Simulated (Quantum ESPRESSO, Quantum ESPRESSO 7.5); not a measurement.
# GaN/Ga(1-x)Al(x)N (10-10) interfaces, on the lattice of GaN, stepped through the share x of Al

Aim: how the results for GaN/Ga(1-x)Al(x)N (10-10) interfaces, on the lattice of GaN change with the share x of Al.

Program: Quantum ESPRESSO 7.5. Level of theory: plane-wave DFT, LDA, GBRV ultrasoft pseudopotentials. Results are calculated unless marked as measured.

## (1) Starting point

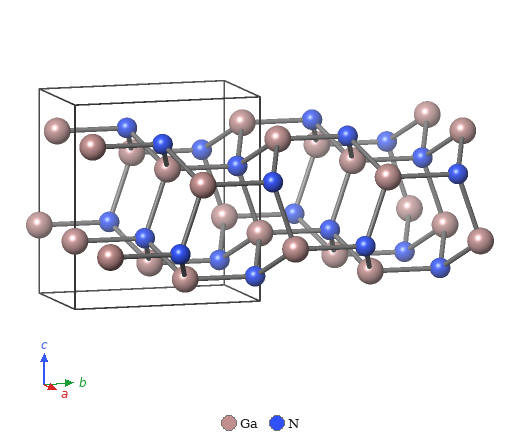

The starting structure, seen from the side, with the c axis up (gallium pink, nitrogen blue). 2×2×1 cells are drawn. Some periodic images of atoms are drawn too.

Structure file:

```cif
data_structure
_symmetry_space_group_name_H-M 'P6_3mc'
_symmetry_Int_Tables_number 186
_cell_length_a 3.1620
_cell_length_b 3.1620
_cell_length_c 5.1457
_cell_angle_alpha 90.000
_cell_angle_beta 90.000
_cell_angle_gamma 120.000
_cell_volume 44.56
loop_
_atom_site_label
_atom_site_type_symbol
_atom_site_symmetry_multiplicity
_atom_site_Wyckoff_symbol
_atom_site_fract_x
_atom_site_fract_y
_atom_site_fract_z
_atom_site_occupancy
Ga1 Ga 2 b 0.66667 0.33333 0.50000 1
N1 N 2 b 0.66667 0.33333 0.87700 1
```

Set-up: Each bulk cell keeps the common in-plane lattice and relaxes along the normal and in its atoms; the superlattice is stacked from these relaxed cells and held, so that both halves are the crystals whose edges are computed. Edges are hung on the mean electrostatic potential over one period in the middle of each half. Fermi-Dirac smearing of 0.002 Ry; edges are taken by band count, which loses its meaning where this level closes a crystal's gap. The alloys are ordered cells with 4 sites.

## (2) Relaxing cell and ions of the reference

The bulk crystal is relaxed in cell and atoms; the members are built on its lattice constants.

ref.vc.in reads:

```
&control
  prefix = 'ref.vc'
  outdir = './out'
  pseudo_dir = './pseudo'
  nstep = 40
  forc_conv_thr = 0.001
  calculation = 'vc-relax'
/
&system
  ibrav = 0
  nat = 8
  ntyp = 2
  ecutwfc = 48
  ecutrho = 240
  occupations = 'smearing'
  smearing = 'fd'
  degauss = 0.002
/
&electrons
  conv_thr = 1e-09
  mixing_beta = 0.4
  electron_maxstep = 120
/
&ions
/
&cell
  press_conv_thr = 0.3
/
ATOMIC_SPECIES
  Ga  69.7230  ga_lda_v1.4.uspp.F.UPF
  N   14.0070  n_lda_v1.2.uspp.F.UPF
CELL_PARAMETERS angstrom
  3.16204000000000 0.00000000000000 0.00000000000000
  0.00000000000000 5.14568000000000 0.00000000000000
  0.00000000000000 0.00000000000000 5.47681393556509
ATOMIC_POSITIONS crystal
  Ga  0.500000000000 0.500000000000 0.166666666700
  N   0.500000000000 0.877000000000 0.166666666700
  Ga  0.000000000000 0.000000000000 0.333333333300
  N   0.000000000000 0.377000000000 0.333333333300
  Ga  0.000000000000 0.500000000000 0.666666666700
  N   0.000000000000 0.877000000000 0.666666666700
  Ga  0.500000000000 0.000000000000 0.833333333300
  N   0.500000000000 0.377000000000 0.833333333300
K_POINTS automatic
  10 6 6 0 0 0
```

Started as:

```sh
$ OMP_NUM_THREADS=1 mpirun -n 4 pw.x -nk 4 -in ref.vc.in > ref.vc.out
```

Output:

```text
Program PWSCF v.7.5 starts
[citation notice left out]

     Parallel version (MPI & OpenMP), running on       4 processor cores
     Number of MPI processes:                 4
     Threads/MPI process:                     1

     MPI processes distributed on     1 nodes
[...]
Current dimensions of program PWSCF are:
     Max number of different atomic species (ntypx) = 10
     Max number of k-points (npk) =  40000
     Max angular momentum in pseudopotentials (lmaxx) =  4
     Found identity + (  0.5000  0.0000 -0.5000) symmetry
     This is a supercell, fractional translations are disabled
     Message from routine setup:
     using ibrav=0 with symmetry is DISCOURAGED, use correct ibrav instead

     K-points division:     npool     =       4
     Subspace diagonalization in iterative solution of the eigenvalue problem:
     a serial algorithm will be used

     G-vector sticks info
     --------------------
     sticks:   dense  smooth     PW     G-vecs:    dense   smooth      PW
     Sum        1103     889    269                37701    26973    4529

     Using Slab Decomposition

     bravais-lattice index     =            0
     lattice parameter (alat)  =       5.9754  a.u.
     unit-cell volume          =     601.3603 (a.u.)^3
     number of atoms/cell      =            8
     number of atomic types    =            2
     number of electrons       =        96.00
     number of Kohn-Sham states=           58
     kinetic-energy cutoff     =      48.0000  Ry
     charge density cutoff     =     240.0000  Ry
     scf convergence threshold =      1.0E-09
     mixing beta               =       0.4000
     number of iterations used =            8  plain     mixing
     energy convergence thresh.=      1.0E-04
     force convergence thresh. =      1.0E-03
     press convergence thresh. =      3.0E-01
     Exchange-correlation= SLA  PZ   NOGX NOGC
                           (   1   1   0   0   0   0   0)
     nstep                     =           40

     celldm(1)=   5.975390  celldm(2)=   0.000000  celldm(3)=   0.000000
     celldm(4)=   0.000000  celldm(5)=   0.000000  celldm(6)=   0.000000

     crystal axes: (cart. coord. in units of alat)
               a(1) = (   1.000000   0.000000   0.000000 )
               a(2) = (   0.000000   1.627329   0.000000 )
               a(3) = (   0.000000   0.000000   1.732051 )

     reciprocal axes: (cart. coord. in units 2 pi/alat)
               b(1) = (  1.000000  0.000000  0.000000 )
               b(2) = (  0.000000  0.614504  0.000000 )
               b(3) = (  0.000000  0.000000  0.577350 )

     PseudoPot. # 1 for Ga read from file:
     ./pseudo/ga_lda_v1.4.uspp.F.UPF
     Pseudo is Ultrasoft + core correction, Zval = 19.0
     Generated by new atomic code, or converted to UPF format
     Using radial grid of  871 points,  6 beta functions with:
                l(1) =   0
                l(2) =   0
                l(3) =   1
                l(4) =   1
                l(5) =   2
                l(6) =   2
     Q(r) pseudized with  8 coefficients,  rinner =    1.250   1.250   1.250
                                                       1.250   1.250

     PseudoPot. # 2 for N  read from file:
     ./pseudo/n_lda_v1.2.uspp.F.UPF
     Pseudo is Ultrasoft + core correction, Zval =  5.0
     Generated by new atomic code, or converted to UPF format
     Using radial grid of  729 points,  4 beta functions with:
                l(1) =   0
                l(2) =   0
                l(3) =   1
                l(4) =   1
     Q(r) pseudized with  8 coefficients,  rinner =    0.900   0.900   0.900

     atomic species   valence    mass     pseudopotential
     Ga               19.00    69.72300     Ga( 1.00)
     N                 5.00    14.00700     N ( 1.00)

      2 Sym. Ops. (no inversion) found

   Cartesian axes

     site n.     atom                  positions (alat units)
         1        Ga     tau(   1) = (   0.5000000   0.8136646   0.2886751  )
         2        N      tau(   2) = (   0.5000000   1.4271677   0.2886751  )
         3        Ga     tau(   3) = (   0.0000000   0.0000000   0.5773503  )
         4        N      tau(   4) = (   0.0000000   0.6135031   0.5773503  )
         5        Ga     tau(   5) = (   0.0000000   0.8136646   1.1547005  )
         6        N      tau(   6) = (   0.0000000   1.4271677   1.1547005  )
         7        Ga     tau(   7) = (   0.5000000   0.0000000   1.4433757  )
         8        N      tau(   8) = (   0.5000000   0.6135031   1.4433757  )

     number of k points=   120  Fermi-Dirac smearing, width (Ry)=  0.0020

     Number of k-points >= 100: set verbosity='high' to print them.

     Dense  grid:    37701 G-vectors     FFT dimensions: (  30,  48,  54)

     Smooth grid:    26973 G-vectors     FFT dimensions: (  27,  45,  45)

     Estimated max dynamical RAM per process >     154.19 MB

     Estimated total dynamical RAM >     589.15 MB

     Initial potential from superposition of free atoms

     starting charge      92.0000, renormalised to      96.0000
     Starting wfcs are   64 randomized atomic wfcs

     total cpu time spent up to now is        4.6 secs

     per-process dynamical memory:   132.2 Mb

     Self-consistent Calculation

     iteration #  1     ecut=    48.00 Ry     beta= 0.40
     Davidson diagonalization with overlap
     ethr =  1.00E-02,  avg # of iterations =  2.9

     total cpu time spent up to now is       16.8 secs

     total energy              =   -1733.51772187 Ry
     estimated scf accuracy    <      20.94093271 Ry

     iteration #  2     ecut=    48.00 Ry     beta= 0.40
[...]
total energy              =   -1740.71165312 Ry
     estimated scf accuracy    <       1.74723764 Ry

     iteration #  3     ecut=    48.00 Ry     beta= 0.40
[...]
total energy              =   -1740.85501755 Ry
     estimated scf accuracy    <       0.14031808 Ry

     iteration #  4     ecut=    48.00 Ry     beta= 0.40
[...]
total energy              =   -1740.86378729 Ry
     estimated scf accuracy    <       0.01708268 Ry

     iteration #  5     ecut=    48.00 Ry     beta= 0.40
[...]
total energy              =   -1740.86511893 Ry
     estimated scf accuracy    <       0.00628059 Ry

     iteration #  6     ecut=    48.00 Ry     beta= 0.40
[...]
total energy              =   -1740.86703954 Ry
[...]
N                0.0000000000        0.8768585434        0.6666668917
Ga               0.5000000000        0.0001415923        0.8333336846
N                0.5000000000        0.3768587156        0.8333330720

[...]
NEW-OLD atomic charge density approx. for the potential
     New effective cutoffs (rho, wfc):  241.09   48.23

     total cpu time spent up to now is      213.0 secs

     per-process dynamical memory:   169.0 Mb

     Self-consistent Calculation

     iteration #  1     ecut=    48.00 Ry     beta= 0.40
     Davidson diagonalization with overlap
     ethr =  1.00E-06,  avg # of iterations =  2.0

     Threshold (ethr) on eigenvalues was too large:
     Diagonalizing with lowered threshold

     Davidson diagonalization with overlap
     ethr =  3.20E-10,  avg # of iterations =  7.0

     total cpu time spent up to now is      243.6 secs

     total energy              =   -1740.86726932 Ry
     estimated scf accuracy    <       0.00000025 Ry

[...]
iteration #  6     ecut=    48.00 Ry     beta= 0.40
[...]
End of self-consistent calculation

     Number of k-points >= 100: set verbosity='high' to print the bands.

     the Fermi energy is    12.1788 ev

!    total energy              =   -1740.86726931 Ry
     estimated scf accuracy    <          4.2E-12 Ry
     smearing contrib. (-TS)   =       0.00000000 Ry
     internal energy E=F+TS    =   -1740.86726931 Ry

     The total energy is F=E-TS. E is the sum of the following terms:
     one-electron contribution =   -1334.18903397 Ry
     hartree contribution      =     718.29678099 Ry
     xc contribution           =    -213.01807035 Ry
     ewald contribution        =    -911.95694598 Ry

     convergence has been achieved in   6 iterations

     Forces acting on atoms (cartesian axes, Ry/au):

     atom    1 type  1   force =     0.00000000    0.00047398    0.00000478
     atom    2 type  2   force =     0.00000000   -0.00047594    0.00000070
     atom    3 type  1   force =     0.00000000    0.00047696    0.00000209
     atom    4 type  2   force =     0.00000000   -0.00047482   -0.00000178
     atom    5 type  1   force =     0.00000000    0.00047653   -0.00000356
     atom    6 type  2   force =     0.00000000   -0.00047490    0.00000231
     atom    7 type  1   force =     0.00000000    0.00047456   -0.00000327
     atom    8 type  2   force =     0.00000000   -0.00047637   -0.00000128

     Total force =     0.001345     Total SCF correction =     0.000014

     Computing stress (Cartesian axis) and pressure

          total   stress  (Ry/bohr**3)                   (kbar)     P=        0.30
  -0.00000106   0.00000000   0.00000000           -0.16        0.00        0.00
   0.00000000   0.00000823   0.00000000            0.00        1.21        0.00
   0.00000000   0.00000000  -0.00000109            0.00        0.00       -0.16

     Energy error            =      5.6E-06 Ry
     Gradient error          =      4.8E-04 Ry/Bohr
     Cell gradient error     =      1.2E+00 kbar

     number of scf cycles    =   3
     number of bfgs steps    =   2

     enthalpy           old  =   -1740.8672636660 Ry
     enthalpy           new  =   -1740.8672693128 Ry

     CASE: enthalpy          _new < enthalpy          _old

     new trust radius        =       0.0014817862 bohr
     new conv_thr            =            1.0E-11 Ry

     new unit-cell volume =    597.80483 a.u.^3 (    88.58554 Ang^3 )
     density =      6.27809 g/cm^3

CELL_PARAMETERS (angstrom)
   3.154286187   0.000000000   0.000000000
   0.000000000   5.140457326   0.000000047
   0.000000000   0.000000050   5.463361844

ATOMIC_POSITIONS (crystal)
Ga               0.5000000000        0.5002256321        0.1666665994
N                0.5000000000        0.8767745347        0.1666671527
Ga               0.0000000000        0.0002253488        0.3333327702
N                0.0000000000        0.3767745524        0.3333327401
Ga               0.0000000000        0.5002253303        0.6666672853
N                0.0000000000        0.8767745253        0.6666672468
Ga               0.5000000000        0.0002255796        0.8333333402
N                0.5000000000        0.3767744969        0.8333328654

[...]
NEW-OLD atomic charge density approx. for the potential
     New effective cutoffs (rho, wfc):  241.14   48.24

     total cpu time spent up to now is      299.1 secs

     per-process dynamical memory:   169.0 Mb

[...]
!    total energy              =   -1740.86727380 Ry
[...]
Total force =     0.000657     Total SCF correction =     0.000013
[...]
number of bfgs steps    =   3
[...]
new trust radius        =       0.0014192390 bohr
[...]
!    total energy              =   -1740.86727401 Ry
[...]
Total force =     0.000007     Total SCF correction =     0.000016
[...]
Self-consistent Calculation

     iteration #  1     ecut=    48.00 Ry     beta= 0.40
     Davidson diagonalization with overlap
     c_bands:  1 eigenvalues not converged
     c_bands:  1 eigenvalues not converged
     c_bands:  2 eigenvalues not converged
     c_bands:  1 eigenvalues not converged
     c_bands:  1 eigenvalues not converged
     ethr =  1.00E-06,  avg # of iterations = 14.6

     total cpu time spent up to now is      516.8 secs

     total energy              =   -1732.39792129 Ry
     estimated scf accuracy    <      22.84751418 Ry

[...]
iteration # 14     ecut=    48.00 Ry     beta= 0.40
[...]
End of self-consistent calculation

     Number of k-points >= 100: set verbosity='high' to print the bands.

     the Fermi energy is    12.1775 ev

!    total energy              =   -1740.86712937 Ry
     estimated scf accuracy    <          1.2E-12 Ry
     smearing contrib. (-TS)   =       0.00000000 Ry
     internal energy E=F+TS    =   -1740.86712937 Ry

     The total energy is F=E-TS. E is the sum of the following terms:
     one-electron contribution =   -1334.24678518 Ry
     hartree contribution      =     718.31691919 Ry
     xc contribution           =    -213.01701925 Ry
     ewald contribution        =    -911.92024412 Ry

     convergence has been achieved in  14 iterations

     Forces acting on atoms (cartesian axes, Ry/au):

     atom    1 type  1   force =     0.00000000    0.00000005   -0.00000224
     atom    2 type  2   force =     0.00000000    0.00000065    0.00000123
     atom    3 type  1   force =     0.00000000   -0.00000071   -0.00000124
     atom    4 type  2   force =     0.00000000   -0.00000019   -0.00000032
     atom    5 type  1   force =     0.00000000   -0.00000081    0.00000177
     atom    6 type  2   force =     0.00000000   -0.00000011    0.00000015
     atom    7 type  1   force =     0.00000000    0.00000022    0.00000168
     atom    8 type  2   force =     0.00000000    0.00000089   -0.00000102

     Total force =     0.000004     Total SCF correction =     0.000003
     SCF correction compared to forces is large: reduce conv_thr to get better values

     Computing stress (Cartesian axis) and pressure

          total   stress  (Ry/bohr**3)                   (kbar)     P=       -0.18
  -0.00000141   0.00000000   0.00000000           -0.21        0.00        0.00
   0.00000000  -0.00000082  -0.00000000            0.00       -0.12       -0.00
   0.00000000  -0.00000000  -0.00000139            0.00       -0.00       -0.20

[...]
=------------------------------------------------------------------------------=
   JOB DONE.
=------------------------------------------------------------------------------=
```

The job ended after 11 min (4 MPI ranks of Arm Neoverse V1, shared host; peak memory 0.74 GiB).

Step by step:

```
step  energy less that of the first step (eV)  largest force (eV/Å)  volume (Å³)
   1                                   0.0000                0.0178        89.11
   2                                  -0.0020                0.0169        88.59
   3                                  -0.0020                0.0123        88.58
   4                                  -0.0021                0.0060        88.59
   5                                  -0.0021                0.0001        88.59
   6                                  -0.0001                0.0001        88.59
```

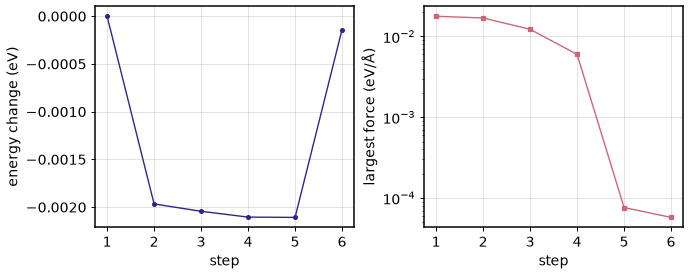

Energy and largest force along the relaxation.

```
     cell as run  before  after  change
           a (Å)   3.162  3.154  -0.3 %
           b (Å)   5.146  5.142  -0.1 %
           c (Å)   5.477  5.463  -0.3 %
volume (Å³/atom)   11.14  11.07  -0.6 %
```

 The last row is no step: it is a fresh SCF in the final cell with a new plane-wave basis, +2 meV from the row before.

Numbers from this step:

| Item | Value |
| --- | --- |
| free energy | -23685.7039 eV |
| Fermi energy | 12.18 eV |

(Continued in part 2 of 10.)

[Logs are printed without paths, hosts, clocks, repeated set-up lines and the standing remarks that a program may print on its own settings, such as how far it seeks lower states.]

[Hosts, paths, dates, database ids (printed as entryN), source tags and the programs' standing remarks are cut or masked in the printed files.]

[Maps of the electrostatic potential energy from the unnamed code leave out the sawtooth potential of an applied field or a dipole correction, so their vacuum need not be flat; planar profiles and work functions include it.]
